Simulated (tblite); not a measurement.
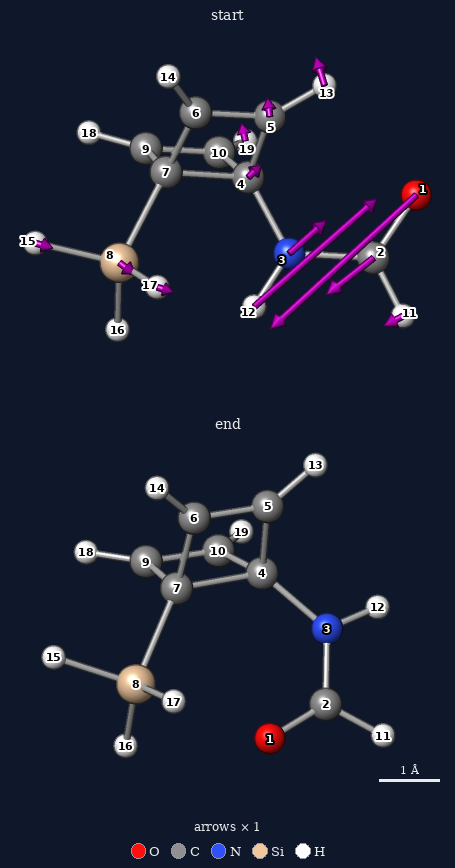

The structure of C₇H₉NOSi before (top) and after (bottom) a relaxation, at one scale. The purple arrows give the displacements, at their true length.

Style: ball-and-stick. Shown at a tilt.

These are results of GFN2-xTB geometry optimisation, gas phase in tblite 0.8.0, not measurements. 

Describe what moved and what it gained.

The atom that moves furthest after the best rigid fit is O1 (3.46 Å). Largest moves by element: O 3.46 Å, H 2.87 Å, C 1.05 Å, N 0.89 Å, Si 0.35 Å. Among the contacts that change: O1–Si8 5.278 → 2.463 Å, C4–C7 1.460 → 1.567 Å, C2–N3 1.417 → 1.333 Å, C4–C10 1.444 → 1.516 Å. Bond angles that change, for instance: H16–Si8–H17 110.8° → 121.6°, N3–C4–C7 118.3° → 127.6°, C4–C7–Si8 118.6° → 127.8°. Among other motions, torsion angles change about N3–C4 by about 165°. Over 262 geometry steps the energy falls by 32.4 kcal/mol. The run took 2.4 s on 1 thread of Arm Neoverse V1, with other jobs on the host.
